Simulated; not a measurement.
## Phonon-limited resistivity of SrGeAu in the AlB2 type

Aim: how strongly do electrons couple to phonons in SrGeAu in the AlB2 type, and what resistivity does that give?

Program: an electronic-structure code. Level of theory: DFT PBEsol, scalar-relativistic, plane waves, PAW; PAW set soft_1. Results are calculated unless marked as measured.

The structure was built from a prototype and need not be the compound's stable phase.

## Step 1: The structure

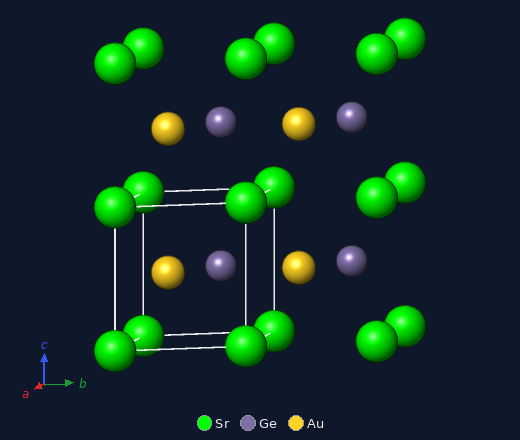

The starting structure, seen slightly off an axis (strontium green, germanium purple, gold yellow). 1×2×2 cells are drawn. Some periodic images of atoms are drawn too.

As a file:

```cif
data_structure
_symmetry_space_group_name_H-M 'P-6m2'
_symmetry_Int_Tables_number 187
_cell_length_a 4.7224
_cell_length_b 4.7224
_cell_length_c 4.9586
_cell_angle_alpha 90.000
_cell_angle_beta 90.000
_cell_angle_gamma 120.000
_cell_volume 95.77
loop_
_atom_site_label
_atom_site_type_symbol
_atom_site_symmetry_multiplicity
_atom_site_Wyckoff_symbol
_atom_site_fract_x
_atom_site_fract_y
_atom_site_fract_z
_atom_site_occupancy
Sr1 Sr 1 a 0.00000 0.00000 0.00000 1
Ge1 Ge 1 d 0.33333 0.66667 0.50000 1
Au1 Au 1 f 0.66667 0.33333 0.50000 1
```

## Step 2: Rough relaxation

Large forces or a large pressure at the start call for a first relaxation with loose thresholds.

input.yaml reads:

```yaml
crystal:
  lattice:
    - [4.72245, 0.0, 0.0]
    - [-2.36122, 4.08976, 0.0]
    - [0.0, 0.0, 4.95857]
  atoms:
    - { symbol: Sr, position: [0.0, 0.0, 0.0] }
    - { symbol: Ge, position: [0.33333333, 0.66666667, 0.5] }
    - { symbol: Au, position: [0.66666667, 0.33333333, 0.5] }
kpoints:
  mp_grid: { grid: [6, 6, 4] }
hamiltonian:
  xc: pbesol
  pseudopotentials: { kind: paw, paw: { folder: soft_1 }, xc_functional: pbe }
scf:
  occupations: { method: gaussian, width: 0.1 }
output:
  forces: true
  stress: true
  eigenvalues: true
relax:
  adjacent_minimum: "off"
  f_tol: 0.05
  max_steps: 80
  cell: { stress_tol: 0.5 }
```

The run is started by

```bash
> dft run input.yaml --threads 4 --pin off --max-ram 12288MiB --backend cpu --events-out ev --progress --plain --runs-dir out
```

Numbers of over 12 decimals in the logs are rounded to 6 here.

Output:

```text
The last accepted step is kept in <dir> (removed where the run ends without a failure and the disk answers)
Engine: dft, aarch64-unknown-linux-gnu
Pseudopotentials: kind: paw
Pseudopotential: Sr, paw, valence charge 10, recommended cutoff 420 eV (normal), soft_1/Sr.paw
Pseudopotential: Ge, paw, valence charge 14, recommended cutoff 420 eV (normal), soft_1/Ge.paw
Pseudopotential: Au, paw, valence charge 19, recommended cutoff 420 eV (normal), soft_1/Au.paw
Functional definition: PBEsol
  exchange = pbesol_x
  correlation = pbesol_c
Crystal: 3 atoms, lattice volume = 95.768 Å³
Basis set: ecut = 420 eV, 1883 PW (Γ), exchange–correlation on 64×64×72 points (8 copies of the dense FFT grid, shifted against one another)
Bands: 26, of which v1, the nominal top of the filled ones, is band 22 counted from 1 (21 counted from 0)
Symmetry: 12 space group operations
Space group: P-6m2 (ITA 187), of the structure as read, at distance tolerance 4.6e-5 Å
k-points: 21 of 144 (time reversal used)
Non-local potential: Sr, projectors of the file, l = 0: 3, l = 1: 2, l = 2: 2
Non-local potential: Ge, projectors of the file, l = 0: 2, l = 1: 2, l = 2: 3, l = 3: 1
Non-local potential: Au, projectors of the file, l = 0: 3, l = 1: 2, l = 2: 2, l = 3: 1
PAW form: soft (Blöchl's): semilocal exchange-correlation on the pseudo side does not see the compensation charge
PAW frozen core: Sr, regenerated for the run's functional, and the local potential with it (the file was generated under x = pbe(κ = 0.804, μ = 0.219515), c = pbe(β = 0.066725))
PAW frozen core: Ge, regenerated for the run's functional, and the local potential with it (the file was generated under x = pbe(κ = 0.804, μ = 0.219515), c = pbe(β = 0.066725))
PAW frozen core: Au, regenerated for the run's functional, and the local potential with it (the file was generated under x = pbe(κ = 0.804, μ = 0.219515), c = pbe(β = 0.066725))
PAW one-centre angular grid: Sr, 110 points (default); XC on 64 Gauss nodes
PAW one-centre angular grid: Ge, 590 points (default); XC on 64 Gauss nodes
PAW one-centre angular grid: Au, 590 points (default); XC on 64 Gauss nodes
Initial density: superposition of atomic densities (chi_scale 0.1, normalization cell, long waves kept (reshape's long-wave potential 0.00 eV rms))
Initial wavefunctions: pseudopotential atomic-orbital guess
Functional: x = pbesol(κ = 0.804, μ = 0.123457), c = pbesol(β = 0.046)
SCF iter   1: F=—  HF=-20765.362364 eV  |F-HF|=—  |Δ(HF+E_count)|=         —  Δρ=2.00e-1  dr2=8.26e1  ethr=3.10e-3  ⟨swp⟩=8.3  Hψ=2995  notcnv=0
preconditioner: auto → Kerker (q_TF=auto, 2.387 Å⁻¹)  [metal: Δε(μ)=0.080 eV  Ē_g=3.994 eV  σ=0.100 eV  W_gap=0.39  n_scr=20 (ndim 8)  ℏωp=15.6 eV  f_vac=0.000  D(μ)=5.84/eV (n_scr^D=58)]
SCF iter   2: F=—  HF=-20758.691192 eV  |F-HF|=—  |Δ(HF+E_count)|=    6.67e0  Δρ=8.94e-2  dr2=1.72e1  ethr=3.10e-3  ⟨swp⟩=3.1  Hψ=1311  notcnv=0  defer=2
SCF iter   3: F=—  HF=-20756.477773 eV  |F-HF|=—  |Δ(HF+E_count)|=    2.21e0  Δρ=2.90e-2  dr2=2.39e0  ethr=3.10e-3  ⟨swp⟩=3.0  Hψ=1015  notcnv=0  defer=8
SCF iter   4: F=—  HF=-20755.982812 eV  |F-HF|=—  |Δ(HF+E_count)|=   4.95e-1  Δρ=8.74e-3  dr2=2.48e-1  ethr=3.10e-3  ⟨swp⟩=2.9  Hψ=904  notcnv=0  defer=8
SCF iter   5: F=—  HF=-20755.939030 eV  |F-HF|=—  |Δ(HF+E_count)|=   4.38e-2  Δρ=4.32e-3  dr2=6.09e-2  ethr=5.77e-4  ⟨swp⟩=2.3  Hψ=1033  notcnv=0  defer=8
SCF iter   6: F=—  HF=-20755.923769 eV  |F-HF|=—  |Δ(HF+E_count)|=   1.53e-2  Δρ=2.61e-3  dr2=2.37e-2  ethr=1.42e-4  ⟨swp⟩=2.0  Hψ=717  notcnv=0  defer=8
SCF iter   7: F=—  HF=-20755.917925 eV  |F-HF|=—  |Δ(HF+E_count)|=   5.84e-3  Δρ=6.73e-4  dr2=1.08e-3  ethr=5.51e-5  ⟨swp⟩=2.0  Hψ=686  notcnv=0  defer=8
SCF iter   8: F=—  HF=-20755.917823 eV  |F-HF|=—  |Δ(HF+E_count)|=   1.02e-4  Δρ=1.99e-4  dr2=9.87e-5  ethr=2.52e-6  ⟨swp⟩=2.2  Hψ=794  notcnv=0  defer=8
SCF iter   9: F=—  HF=-20755.917805 eV  |F-HF|=—  |Δ(HF+E_count)|=   1.82e-5  Δρ=4.75e-5  dr2=5.28e-6  ethr=2.30e-7  ⟨swp⟩=2.0  Hψ=693  notcnv=0  defer=8
SCF iter  10: F=—  HF=-20755.917804 eV  |F-HF|=—  |Δ(HF+E_count)|=   4.85e-7  Δρ=2.37e-5  dr2=1.62e-6  ethr=1.23e-8  ⟨swp⟩=2.0  Hψ=718  notcnv=0  defer=8
SCF iter  11: F=—  HF=-20755.917804 eV  |F-HF|=—  |Δ(HF+E_count)|=   2.59e-7  Δρ=6.99e-6  dr2=1.05e-7  ethr=3.77e-9  ⟨swp⟩=2.2  Hψ=714  notcnv=0  defer=8
SCF iter  12: F=-20755.917804 eV  HF=-20755.917804 eV  |F-HF|=4.00e-10  |Δ(HF+E_count)|=   9.64e-9  Δρ=2.13e-6  dr2=7.84e-9  ethr=2.33e-10  ⟨swp⟩=10.1  Hψ=2801  notcnv=0
SCF 1 converged in 12 iterations: F = -20755.917804 eV  dr2 = 7.84e-9
  greatest PAW one-centre occupation: 1.000 electrons in one spin orbital (limit 2), on the Au atom at site 2 (counted from 0), in its partial waves of l = 0
relax step   1: F+E_penalty+E_count = -20755.91780381 eV  Δ(F+E_penalty+E_count) = +0.000e0 eV  max|allowed force component| = 2.899e-16 eV/Å  Δτ_max = 0.0000 Å  P = -8.742 GPa  Ω = 95.768 Å³  (12 SCF iters, dr2 threshold 1.00e-7 eV, accepted)
Crystal: 3 atoms, lattice volume = 82.691 Å³
Basis set: ecut = 420 eV, 1629 PW (Γ), exchange–correlation on 64×64×72 points (8 copies of the dense FFT grid, shifted against one another)
Initial density: handed on by an earlier stage of this run
Initial wavefunctions: those handed on with the density
iter 1 solved again at ethr=1.78e-3 eV; its pass at ethr=3.10e-3 eV (dr2=7.65e-1 eV) is discarded
SCF iter   1: F=—  HF=-20756.683337 eV  |F-HF|=—  |Δ(HF+E_count)|=         —  Δρ=2.07e-2  dr2=7.69e-1  ethr=1.78e-3  ⟨swp⟩=1.0  Hψ=3384  notcnv=0
preconditioner: auto → Kerker (q_TF=auto, 2.447 Å⁻¹)  [metal: Δε(μ)=0.025 eV  Ē_g=10.324 eV  σ=0.100 eV  W_gap=0.14  n_scr=20 (ndim 8)  ℏωp=19.6 eV  f_vac=0.000  D(μ)=2.91/eV (n_scr^D=20)]
SCF iter   2: F=—  HF=-20756.528667 eV  |F-HF|=—  |Δ(HF+E_count)|=   1.55e-1  Δρ=6.85e-3  dr2=8.43e-2  ethr=1.78e-3  ⟨swp⟩=2.1  Hψ=786  notcnv=0
SCF iter   3: F=—  HF=-20756.508729 eV  |F-HF|=—  |Δ(HF+E_count)|=   1.99e-2  Δρ=3.46e-3  dr2=2.14e-2  ethr=1.96e-4  ⟨swp⟩=1.0  Hψ=714  notcnv=0
SCF iter   4: F=—  HF=-20756.501653 eV  |F-HF|=—  |Δ(HF+E_count)|=   7.08e-3  Δρ=1.06e-3  dr2=1.70e-3  ethr=4.97e-5  ⟨swp⟩=3.1  Hψ=1029  notcnv=0
SCF iter   5: F=—  HF=-20756.501079 eV  |F-HF|=—  |Δ(HF+E_count)|=   5.74e-4  Δρ=4.96e-4  dr2=3.37e-4  ethr=3.95e-6  ⟨swp⟩=2.0  Hψ=881  notcnv=0
SCF iter   6: F=—  HF=-20756.500902 eV  |F-HF|=—  |Δ(HF+E_count)|=   1.76e-4  Δρ=1.99e-4  dr2=2.73e-5  ethr=7.85e-7  ⟨swp⟩=2.0  Hψ=880  notcnv=0
SCF iter   7: F=—  HF=-20756.500901 eV  |F-HF|=—  |Δ(HF+E_count)|=   1.31e-6  Δρ=4.87e-5  dr2=2.76e-6  ethr=6.35e-8  ⟨swp⟩=3.0  Hψ=1030  notcnv=0  defer=1
[...]
iter 1 solved again at ethr=7.62e-4 eV; its pass at ethr=3.10e-3 eV (dr2=3.28e-1 eV) is discarded
SCF iter   1: F=—  HF=-20756.737371 eV  |F-HF|=—  |Δ(HF+E_count)|=         —  Δρ=1.45e-2  dr2=3.34e-1  ethr=7.62e-4  ⟨swp⟩=1.0  Hψ=3080  notcnv=0
preconditioner: auto → Resta (q_TF=auto, 2.489 Å⁻¹)  ε∞=3.5  [insulator: Δε(μ)=0.112 eV  Ē_g=15.776 eV  σ=0.100 eV  W_gap=0.56  n_scr=20 (ndim 8)  ℏωp=24.7 eV  f_vac=0.000  D(μ)=1.89/eV (n_scr^D=8)  ε∞_Penn≈3.5]
SCF iter   2: F=—  HF=-20756.658225 eV  |F-HF|=—  |Δ(HF+E_count)|=   7.91e-2  Δρ=5.46e-3  dr2=1.59e-2  ethr=7.62e-4  ⟨swp⟩=2.3  Hψ=804  notcnv=0
SCF iter   3: F=—  HF=-20756.653844 eV  |F-HF|=—  |Δ(HF+E_count)|=   4.38e-3  Δρ=2.35e-3  dr2=4.43e-3  ethr=3.69e-5  ⟨swp⟩=2.1  Hψ=1070  notcnv=0
SCF iter   4: F=—  HF=-20756.652283 eV  |F-HF|=—  |Δ(HF+E_count)|=   1.56e-3  Δρ=5.70e-4  dr2=3.19e-4  ethr=1.03e-5  ⟨swp⟩=2.8  Hψ=951  notcnv=0
SCF iter   5: F=—  HF=-20756.652158 eV  |F-HF|=—  |Δ(HF+E_count)|=   1.25e-4  Δρ=1.49e-4  dr2=2.20e-5  ethr=7.43e-7  ⟨swp⟩=2.0  Hψ=893  notcnv=0  defer=1
SCF iter   6: F=—  HF=-20756.652139 eV  |F-HF|=—  |Δ(HF+E_count)|=   1.82e-5  Δρ=4.35e-5  dr2=1.38e-6  ethr=5.12e-8  ⟨swp⟩=2.0  Hψ=877  notcnv=0  defer=1
SCF iter   7: F=-20756.652140 eV  HF=-20756.652140 eV  |F-HF|=1.29e-8  |Δ(HF+E_count)|=   3.86e-7  Δρ=8.07e-6  dr2=5.53e-8  ethr=6.98e-10  ⟨swp⟩=8.6  Hψ=2753  notcnv=0
SCF 3 converged in 7 iterations: F = -20756.652140 eV  dr2 = 5.53e-8
relax step   3: F+E_penalty+E_count = -20756.65213983 eV  Δ(F+E_penalty+E_count) = -1.512e-1 eV  max|allowed force component| = 1.002e-16 eV/Å  Δτ_max = 0.0000 Å  P = +0.226 GPa  Ω = 74.532 Å³  energy of the carried Pulay correction = +2.024e-3 eV  (7 SCF iters, dr2 threshold 3.00e-7 eV, accepted)
[...]
relax step   4: F+E_penalty+E_count = -20756.71333904 eV  Δ(F+E_penalty+E_count) = -6.120e-2 eV  max|allowed force component| = 2.452e-16 eV/Å  Δτ_max = 0.0000 Å  P = +0.812 GPa  Ω = 72.129 Å³  energy of the carried Pulay correction = +2.270e-3 eV  (6 SCF iters, dr2 threshold 3.00e-7 eV, accepted)
[...]
relax step   5: F+E_penalty+E_count = -20756.71038483 eV  Δ(F+E_penalty+E_count) = +2.954e-3 eV  max|allowed force component| = 6.785e-17 eV/Å  Δτ_max = 0.0000 Å  P = +0.134 GPa  Ω = 71.358 Å³  energy of the carried Pulay correction = +2.341e-3 eV  (5 SCF iters, dr2 threshold 3.00e-7 eV, rejected (line search))
[...]
relax step   6: F+E_penalty+E_count = -20756.72216505 eV  Δ(F+E_penalty+E_count) = -8.826e-3 eV  max|allowed force component| = 6.438e-17 eV/Å  Δτ_max = 0.0000 Å  P = -0.152 GPa  Ω = 72.509 Å³  energy of the carried Pulay correction = +2.222e-3 eV  (8 SCF iters, accepted)
Basis set: ecut = 420 eV, 1411 PW (Γ), exchange–correlation on 60×60×60 points (8 copies of the dense FFT grid, shifted against one another)
Initial wavefunctions: pseudopotential atomic-orbital guess (no wavefunctions were taken with the density)
iter 1 solved again at ethr=2.69e-6 eV; its pass at ethr=3.10e-3 eV (dr2=1.15e-3 eV) is discarded
SCF iter   1: F=—  HF=-20756.720466 eV  |F-HF|=—  |Δ(HF+E_count)|=         —  Δρ=2.30e-4  dr2=5.40e-6  ethr=2.69e-6  ⟨swp⟩=3.3  Hψ=4248  notcnv=0
eigensolver tolerance schedule: the retry pair's looser diagonalisation over-reported the residual by 212.94 of it (diagonalisation noise at 0.23 of the residual, at the tolerance the schedule requests for it); recorded, not acted on — ethr = c·dr2/N_el stays at c = 1.0e-1
preconditioner: auto → Resta (q_TF=auto, 2.501 Å⁻¹)  ε∞=3.5  [insulator: Δε(μ)=0.184 eV  Ē_g=15.909 eV  σ=0.100 eV  W_gap=0.77  n_scr=20 (ndim 8)  ℏωp=25.1 eV  f_vac=0.000  D(μ)=0.57/eV (n_scr^D=0)  ε∞_Penn≈3.5]
SCF iter   2: F=—  HF=-20756.720473 eV  |F-HF|=—  |Δ(HF+E_count)|=   7.00e-6  Δρ=1.21e-4  dr2=1.76e-6  ethr=1.26e-8  ⟨swp⟩=2.2  Hψ=996  notcnv=0
SCF iter   3: F=—  HF=-20756.720473 eV  |F-HF|=—  |Δ(HF+E_count)|=   8.37e-8  Δρ=3.15e-5  dr2=1.07e-7  ethr=4.10e-9  ⟨swp⟩=3.0  Hψ=952  notcnv=0
SCF iter   4: F=—  HF=-20756.720473 eV  |F-HF|=—  |Δ(HF+E_count)|=   1.46e-7  Δρ=3.17e-6  dr2=4.61e-9  ethr=2.50e-10  ⟨swp⟩=2.0  Hψ=991  notcnv=0
SCF iter   5: F=-20756.720473 eV  HF=-20756.720473 eV  |F-HF|=1.03e-9  |Δ(HF+E_count)|=  4.80e-10  Δρ=1.20e-6  dr2=1.17e-9  ethr=6.98e-12  ⟨swp⟩=6.3  Hψ=2358  notcnv=0
SCF 7 converged in 5 iterations: F = -20756.720473 eV  dr2 = 1.17e-9
relax step   7: F+E_penalty+E_count = -20756.72047340 eV  Δ(F+E_penalty+E_count) = +1.692e-3 eV  max|allowed force component| = 6.438e-17 eV/Å  Δτ_max = 0.0000 Å  P = -0.160 GPa  Ω = 72.509 Å³  stress off target by 1.61e-1 GPa  SCF on the basis re-selected at this cell (its energy is not comparable with the rows above)  (5 SCF iters)
basis re-selected at this cell: Δ(F+E_penalty+E_count) = +1.692e-3 eV, ΔP = -0.008 GPa vs the last step (what re-selecting the basis moved, of the pressure what is left beyond the Pulay correction that the steps carried, after the strain that the cell walked since its last selection, with what the two solves' SCF thresholds leave and, on support functions, any second-order correction that the steps lacked; it is no measure of the basis error at this ecutwfc). The dense FFT grid was sized anew with the basis: this SCF ran on 30×30×30 points, the steps before it on 32×32×36, so part of this shift can come from that change (see relax.cell in the input reference). [rest of the remark cut]
SCF converged after 5 iterations
Free energy (F): -20756.720473 eV
Harris-Foulkes:  -20756.720473 eV  (|F-HF|=1.03e-9)
Internal energy: -20756.717618 eV  (E = F + TS)
E sigma→0 (E₀):  -20756.719046 eV
Entropy (-TS):   -0.002855 eV (-0.952 meV/atom)
Fermi energy:    11.139960 eV
--- Per-component energies (eV) ---
  E_band       = -559.001172
  E_kinetic    = 904.235923
  E_local      = -5499.534312  (includes V_loc(G=0)·N_el)
  E_nonlocal   = 552.186509
  E_hartree    = 2348.872778
  E_xc         = -460.058590
  E_vxc        = -483.023564  (∫ρ·V_xc dr)
  E_paw        = -14201.102758  (= ΣΔE_a)
  E_vpaw       = -730.614612  (= ΣTr[D̂ρ^β])
  E_aug_tail   = 0.001595  (compensation charges beyond the density's cutoff)
  E_ewald      = -4402.680577
  E_core_change = 1.361813  (= ΣΔE_core)
  E_smearing   = -0.002855  (= −TS)
  E_closure    = -0.000000  (closes the sum)
  Σ components = -20756.720473   (vs F -20756.720473, Δ=0.00e0)
--- Forces (eV/Å), atoms counted from 1 ---
  atom   1  Sr     0.00000000     0.00000000     0.00000000
  atom   2  Ge    -0.00000000    -0.00000000    -0.00000000
  atom   3  Au     0.00000000     0.00000000     0.00000000
  max |Σ_I F_I| component: 5.55e-17 eV/Å
--- Stress (GPa, compression-positive) ---
       -0.160835       0.000000       0.000000
        0.000000      -0.160835       0.000000
        0.000000       0.000000      -0.157675
  P = ⅓ Tr σ = -0.1598 GPa (-1.598 kbar)
--- Band table (eV; the first three rows and the last of 21) ---
  k-point 0: bands = [... 18 lower, 6.8945, 11.6236, 11.6656, 11.8114, 11.8114, 13.4638, 16.2267, 16.2267]
  k-point 1: bands = [... 18 lower, 6.8237, 9.5284, 12.1683, 12.3344, 12.3344, 14.7631, 14.7631, 14.8743]
  k-point 2: bands = [... 18 lower, 7.4525, 7.7852, 12.9183, 13.2515, 13.2515, 14.2769, 14.2769, 14.9726]
  k-point 20: bands = [... 18 lower, 7.5090, 7.6153, 9.5536, 10.4103, 11.6923, 15.8868, 16.1584, 16.4565]
--- Relaxed structure (6 steps of the walk, 5 accepted, 1 SCFs on fresh bases) ---
  F+E_penalty+E_count = -20756.72047340 eV   max|allowed force component| = 6.438e-17 eV/Å   (the final SCF, on the basis selected at the relaxed cell)
  cell:  # Å, volume = 72.5094 Å³
    - [4.476013, -2.736109007474603e-6, -1.8296562603868655e-17]
    - [-2.238004, 3.876342, 9.148271615984057e-18]
    - [-1.9211384966008802e-17, 0, 4.179084]
  atoms:
    - { symbol: Sr, position: [0, 0, 0] }
    - { symbol: Ge, position: [0.333333, 0.666667, 0.500000] }
    - { symbol: Au, position: [0.666667, 0.333333, 0.500000] }
```

Elapsed: 11 s, on 4 threads of Arm Neoverse V2, shared host; peak memory 0.53 GiB.

Step by step:

```csv
step,energy less that of the first step (eV),largest force component (eV/Å),pressure (GPa),volume (Å³)
1,0.0000,0.0000,-8.74,95.77
2,-0.5831,0.0000,-4.77,82.69
3,-0.7343,0.0000,0.23,74.53
4,-0.7955,0.0000,0.81,72.13
5,-0.7926,0.0000,0.13,71.36
6,-0.8044,0.0000,-0.15,72.51
7*,-0.8027,0.0000,-0.16,72.51
```

Relaxation steps marked * repeat the geometry before them on a plane-wave basis chosen anew for their cell, so energy and pressure can jump there. Relaxation step 5 was tried and not accepted.

The run keeps the 12 symmetry operations that it works with, so distortions that break them were not tested.

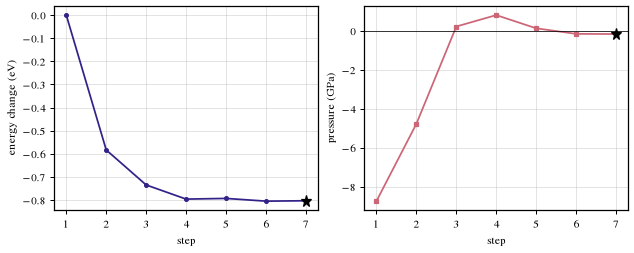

Energy and pressure along the relaxation. Stars mark steps on a basis chosen anew.

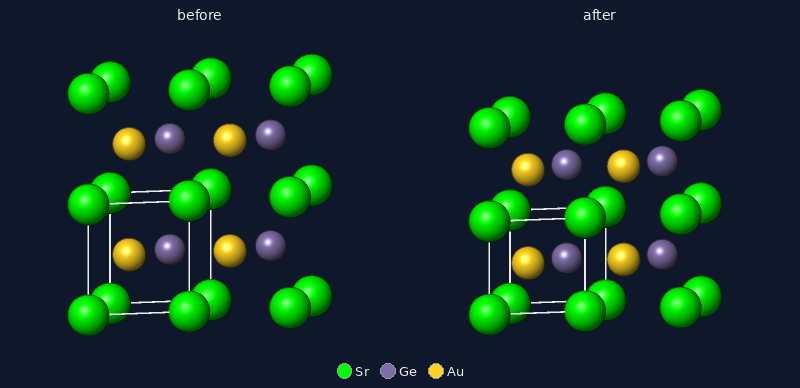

The structure before and after the relaxation, drawn at the same scale.

```csv
cell as run,before,after,change
a (Å),4.722,4.476,-5.2 %
b (Å),4.722,4.476,-5.2 %
c (Å),4.959,4.179,-15.7 %
volume (Å³/atom),31.92,24.17,-24.3 %
```

The relaxed structure:

```
Sr Ge Au
1.0
     4.47601    0.00000    0.00000
    -2.23800    3.87634    0.00000
     0.00000    0.00000    4.17908
Sr Ge Au
1 1 1
Direct
  0.00000 0.00000 0.00000
  0.33333 0.66667 0.50000
  0.66667 0.33333 0.50000
```

Numbers from this step:

```
pressure          : -0.1598 GPa
volume per atom   : 24.17 Å³/atom
metallic on mesh  : yes
gap on the k-mesh : 0 eV
```

The largest force is now zero by symmetry and the largest stress component 0.16 GPa.

## Step 3: Relaxation

Lattice constant and positions set the bands and the force constants, so the cell is relaxed first.

input.yaml, the sections that differ from step 2:

```yaml
crystal:
  lattice:
    - [4.4760125825, -2.7361e-06, 0.0]
    - [-2.2380039217, 3.8763419722, 0.0]
    - [0.0, 0.0, 4.1790835653]
  atoms:
    - { symbol: Sr, position: [0.0, 0.0, 0.0] }
    - { symbol: Ge, position: [0.3333333333, 0.6666666667, 0.5] }
    - { symbol: Au, position: [0.6666666667, 0.3333333333, 0.5] }
kpoints:
  mp_grid: { grid: [9, 9, 8] }
relax:
  adjacent_minimum: "off"
  f_tol: 0.005
  max_steps: 80
  cell: { stress_tol: 0.05 }
# hamiltonian, scf, output: as in step 2
```

Output:

```text
[the first part of the log is left out]
  E_paw        = -14201.042762  (= ΣΔE_a)
  E_vpaw       = -730.524649  (= ΣTr[D̂ρ^β])
  E_aug_tail   = 0.001612  (compensation charges beyond the density's cutoff)
  E_ewald      = -4370.379667
  E_core_change = 1.361813  (= ΣΔE_core)
  E_smearing   = -0.005551  (= −TS)
  E_closure    = 0.000000  (closes the sum)
  Σ components = -20756.671593   (vs F -20756.671593, Δ=0.00e0)
[...]
--- Stress (GPa, compression-positive) ---
        0.000298       0.000000       0.000000
       -0.000000       0.000298       0.000000
        0.000000       0.000000      -0.007031
  P = ⅓ Tr σ = -0.0021 GPa (-0.021 kbar)
--- Band table (eV; the first three rows and the last of 60) ---
[...]
--- Relaxed structure (5 steps of the walk, 4 accepted, 1 SCFs on fresh bases) ---
[...]
cell:  # Å, volume = 73.1107 Å³
    - [4.444834, -2.7170515132462833e-6, 0.0]
    - [-2.222415, 3.849341, 0.0]
    - [0.0, 0.0, 4.273061]
  atoms:
    - { symbol: Sr, position: [0, 0, 0.0] }
    - { symbol: Ge, position: [0.333333, 0.666667, 0.500000] }
    - { symbol: Au, position: [0.666667, 0.333333, 0.500000] }
```

It took 19 s on 4 threads; peak memory 0.56 GiB.

The steps of the relaxation:

```csv
step,energy less that of the first step (eV),largest force component (eV/Å),pressure (GPa),volume (Å³)
1,0.0000,0.0000,-0.05,72.51
2,-0.0017,0.0000,0.03,72.64
3,-0.0025,0.0000,-0.20,73.33
4,-0.0024,0.0000,0.29,72.84
5,-0.0027,0.0000,0.00,73.11
6,-0.0028,0.0000,0.00,73.11
```

The log counts 1 steps on a newly chosen plane-wave basis, not all of them marked here; energy and pressure can jump at such steps. Relaxation step 4 was tried and not accepted.

```csv
"conventional cell, symmetrised",before,after,change
a (Å),4.476,4.445,-0.7 %
b (Å),4.476,4.445,-0.7 %
c (Å),4.179,4.273,+2.2 %
volume (Å³/atom),24.17,24.37,+0.8 %
```

Final coordinates:

```xyz
3
Lattice="4.4448 0.0000 0.0000 -2.2224 3.8493 0.0000 0.0000 0.0000 4.2731" Properties=species:S:1:pos:R:3 pbc="T T T"
Sr    0.0000    0.0000    0.0000
Ge    0.0000    2.5662    2.1365
Au    2.2224    1.2831    2.1365
```

Numbers from this step:

* pressure: -0.002145 GPa
* volume per atom: 24.37 Å³/atom

The largest force is now zero by symmetry and the largest stress component 0.0070 GPa.

[end of part 1 of 3]

[Logs are printed without paths, hosts, clocks, repeated set-up lines and the standing remarks that a program may print on its own settings, such as how far it seeks lower states.]

[Hosts, paths, dates, database ids (printed as entryN), source tags and the programs' standing remarks are cut or masked in the printed files.]
